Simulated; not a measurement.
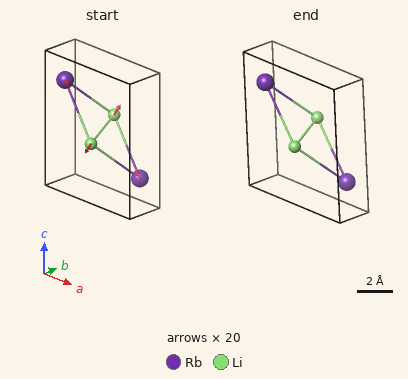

The structure of crystalline RbLi (built on the CuAu (L1_0)_123 type) before (left) and after (right) a relaxation, at one scale. The red arrows give the displacements (the part carried along by the change of the cell is left out), 20 times their true length.

A ball-and-stick model of the cell of the calculation, seen slightly off an axis.

Case: the structure that the rattled CuAu (L1_0) type (P4/mmm, No. 123) fell into.

All numbers below come from DFT PBE, scalar-relativistic, plane waves, PAW. (plane-wave cutoff 420 eV; k-point mesh 10 × 8 × 6; occupations gaussian; smearing width 0.1 eV; no spin polarisation; cell and atoms relaxed; force threshold 0.01 eV/Å; at most 80 steps)

Describe what moved and what it gained.

The largest moves relative to the cell, 0.035 Å, are those of Li atoms. Largest moves by element: Li 0.035 Å, Rb 0.024 Å. The volume changes by +0.2 %, with a 5.415 → 5.823 Å (+7.5 %), b 5.467 → 5.274 Å (−3.5 %), c 7.807 → 7.712 Å (−1.2 %), β 109.1° → 112.6°. Some distances before and after: Li–Rb 4.460 → 4.285 Å, Li–Rb 3.950 → 4.072 Å, Li–Li 3.100 → 3.024 Å, Li–Rb 4.098 → 4.160 Å. Among the angles between lasting bonds that change: Li–Rb–Li 82.3° → 88.9°, Li–Rb–Li 85.7° → 91.5°, Li–Rb–Li 83.7° → 78.7°. The space group stays P2_1/m (No. 11). The energy falls by 1.8 meV per atom in 6 accepted moves (7 points after the start). The largest force component goes from 0.0047 to 0.003 eV/Å. Pressure: 0.02 GPa at the start and 0.00 GPa at the end. At 1 point the geometry stayed and the basis and grid were re-selected for the new cell (energy shift of less than 0.05 meV per atom at most each time). The run took 110 s on 1 thread of Intel(R) Xeon(R) 6975P-C (Granite Rapids) (shared host), peak memory 0.8 GiB.
